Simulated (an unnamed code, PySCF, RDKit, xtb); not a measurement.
**CH7AlGe: from the formula to a structure**

Task: start from the formula CH7AlGe, draw up candidate structures, narrow them down in stages, and characterise the one that lies lowest at 400 K.

The funnel: GFN2-xTB relaxations, single points with a density functional, relaxations at PBE0-D3(BJ)/def2-SVP, harmonic vibrations, and a last energy at a higher level. All values are calculated.

**1. Drawing up candidates**

A program enumerates the bonding patterns with one Lewis structure each (two rings at most, one unusual centre or charged pair), with their diastereomers. O–O, O–halogen and N–halogen bonds and N–N–N chains are not drawn. That gives 5 candidates.

```
label               SMILES     spin
 c011     [CH3][AlH][GeH3]  singlet
 c135    [CH3][GeH2][AlH2]  singlet
 c198    [AlH2][CH2][GeH3]  singlet
 c302   [CH3][GeH+][AlH3-]  singlet
 c387  [CH3][AlH2-][GeH2+]  singlet
```

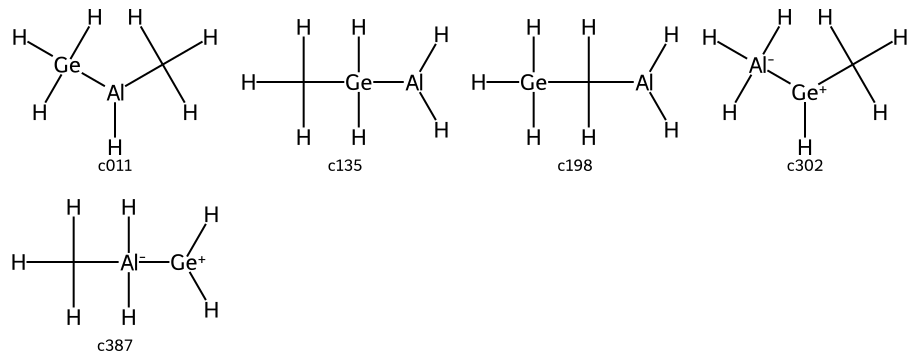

Structural formulas of the candidates.

Candidates are built by distance geometry, with a force field where one applies, in up to four conformers (letters a to d).

**Question.** With final energies at CCSD(T)/def2-TZVP, which structure will this search put lowest in free energy, and by what margin?

| quantity | value |
| --- | --- |
| lowest structure found | [CH3][AlH][GeH3], singlet, Cs |
| next finalist | [CH3][GeH2][AlH2], singlet, 6.6 kcal/mol higher in G |
| share at equilibrium, among the finalists | 100.0 % |
| harmonic wavenumbers, lowest and highest (PBE0-D3(BJ)/def2-SVP) | 19 and 3162 cm⁻¹ |
| rotational constants, same geometry | 0.5252, 0.06289, 0.05796 cm⁻¹ |
| dipole moment (PBE0/def2-TZVPD) | 1.20 D |
| HOMO energy (PBE0/def2-TZVPD) | -7.35 eV |
| LUMO energy (PBE0/def2-TZVPD) | -1.70 eV |
| HOMO–LUMO gap (PBE0/def2-TZVPD) | 5.65 eV |
| lowest excitation (TD-CAM-B3LYP/def2-SVPD) | 4.43 eV (f = 0.006) |
| strongest of the states computed, same level | 6.32 eV (f = 0.151) |
| lowest triplet excitation, same level, Tamm-Dancoff | 3.86 eV |
| vertical ionisation energy | 9.29 eV |
| vertical electron affinity | 0.25 eV |
| vertical triplet less singlet | +3.74 eV |

The lowest structure found is `[CH3][AlH][GeH3]`. The margin of 6.6 kcal/mol over the next finalist is beyond the usual error of the last level; it says nothing of structures that weren't ranked. HF/STO-3G, r2SCAN-D4/def2-SVP, PBE0-D3(BJ)/def2-SVP, HF/def2-TZVP and MP2/def2-TZVP already put its bonding pattern lowest among the structures in one piece; GFN2-xTB favours the singlet [CH3][Ge]1[H][AlH2][H]1 ‡ (c302a, not a finalist). Lowest found is not proven lowest: the search is finite, and each finalist counts with one conformer. Patterns outside the rules of the enumeration were met only by chance. The lowest isomer need not be the one that is made and kept in a bottle, which depends on barriers.

‡ marks the bonded skeleton alone, with all bonds drawn single: no Lewis structure was assigned that passes a check against the bond lengths.
